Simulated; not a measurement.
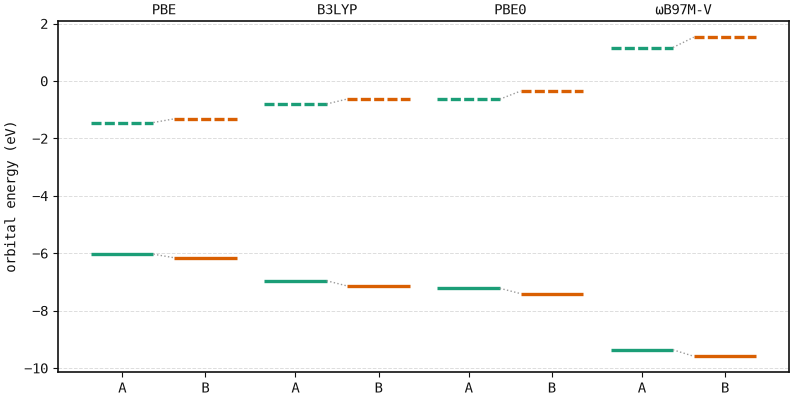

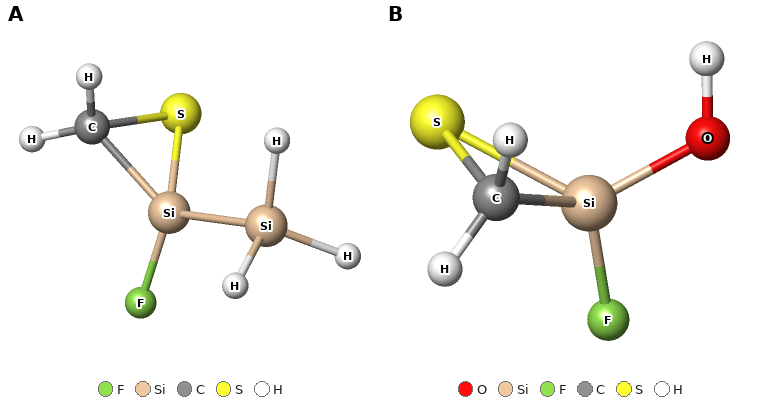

One change: A, CH₅FSSi₂ (SMILES F[Si@]1([SiH3])CS1), becomes B, CH₃FOSSi (SMILES O[Si@@]1(F)CS1). SiH₃ on Si is replaced by OH. HOMO (solid) and LUMO (dashed) computed in def2-TZVPP at PBE0-D4/def2-TZVP geometries, both minima by their frequencies, gas phase. Empty levels above zero depend strongly on the basis.

**What does the change do to HOMO and LUMO?**

PBE: the HOMO falls by 0.12 eV, the LUMO rises by 0.13 eV, and the separation goes from 4.59 to 4.84 eV. B3LYP: the HOMO falls by 0.18 eV, the LUMO rises by 0.17 eV, and the separation goes from 6.16 to 6.51 eV. PBE0: the HOMO falls by 0.19 eV, the LUMO rises by 0.28 eV, and the separation goes from 6.58 to 7.06 eV. ωB97M-V: the HOMO falls by 0.22 eV, the LUMO rises by 0.36 eV, and the separation goes from 10.53 to 11.11 eV.

**Do the functionals agree on the effect?**

They agree on the direction for both levels; the HOMO shift lies between −0.22 and −0.12 eV and the LUMO shift between 0.13 and 0.36 eV, while the separations themselves differ by up to 6.3 eV between functionals.
